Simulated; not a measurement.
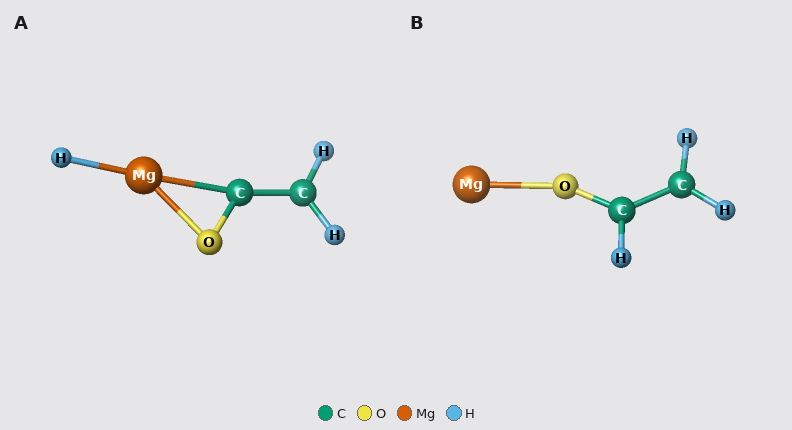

2 stationary structures of one formula. Charge −1, singlet. Geometries: PBE0-D4/def2-TZVPD. Electronic energies: PBE-D4/def2-TZVPPD, without zero-point energy. No frequency run is at hand to confirm each as a minimum. Each is one conformer, not always the lowest.

Rank them by energy, lowest first.

Answer. B is lowest (Cs); A lies 129.3 kJ/mol above it (Cs).

Run times: of two timed runs behind this (PBE-D4/def2-TZVPPD), the shorter needed 2.4 s of wall time and the longer 2.6 s, on 2 threads of Arm Neoverse V1. Shared hosts; development build.
